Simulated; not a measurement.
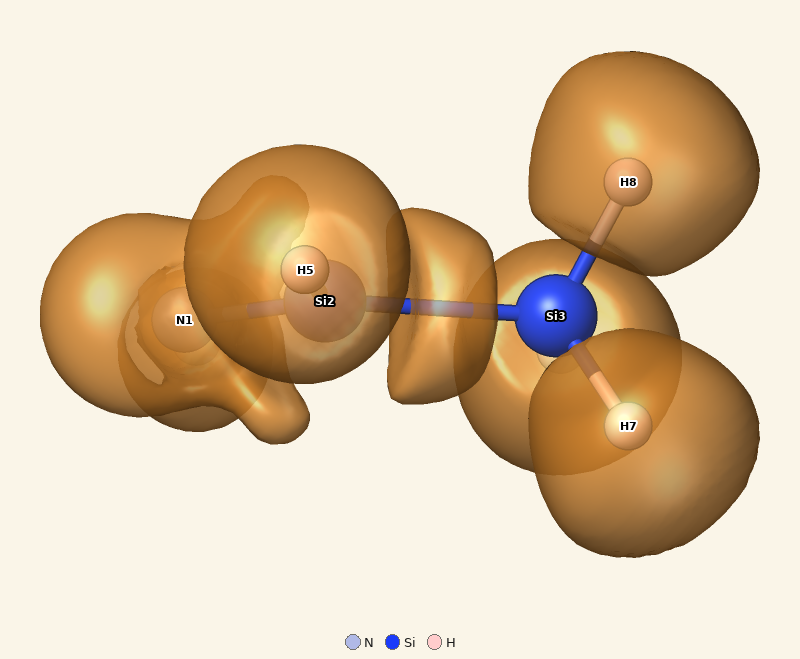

Figure 1: H5NSi2 (SMILES N=[SiH][SiH3]). Isosurface of the electron localisation function at 0.75 (orange), seen from one side. Only the valence region is drawn (cores and ρ < 0.01 e/Å³ removed).

The calculation used RKS PBE-D4/def2-SVP.

Input

```
crystal:
  periodic: [false, false, false]
  atoms:
    - { symbol: "N", position_ang: [-1.47491, 0.94693, -1.57408] }
    - { symbol: Si, position_ang: [-0.13638, 0.75811, -0.68975] }
    - { symbol: Si, position_ang: [0.63848, -0.70307, 0.91917] }
    - { symbol: H, position_ang: [-2.28627, 0.34825, -1.53315] }
    - { symbol: H, position_ang: [0.8182, 1.81703, -1.02484] }
    - { symbol: H, position_ang: [-0.33814, -1.75947, 1.2287] }
    - { symbol: H, position_ang: [0.96656, -0.0187, 2.17986] }
    - { symbol: H, position_ang: [1.8638, -1.38029, 0.47736] }
basis:
  gaussian: { orbitals: def2-SVP }
hamiltonian:
  xc: pbe
  dispersion: d4
relax:
  f_tol: 0.015
  max_steps: 40
output:
  orbitals: {}
```

Launched as:

```sh
dft run input.yaml --threads 1 --pin off --max-ram 2048MiB --backend cpu --events-out ev --progress --plain --runs-dir out
```

The fields are those of the relaxed geometry.

Q: Where are the electrons localised?

A: The ELF exceeds this value in one region between bonded Si–Si atoms (shared pairs), four regions around hydrogen nuclei and one joined region spread over several atoms (H, N, Si), in which their bonds and any lone pairs are merged.

Values along some short contacts:
Si–N (1.63 Å): the ELF peaks at about 0.90 between the atoms, as expected for a polar covalent bond. Si–Si (2.37 Å): the ELF peaks at about 1 between the atoms, as expected for localised, covalent bonding.

The PBE-D4/def2-SVP relaxation behind this (8 atoms in its input) needed 20 s of wall time on one thread of Intel Xeon at 2.7 GHz, with a peak memory of 0.14 GiB. The host was shared, so the time is rough. The program was a development build.
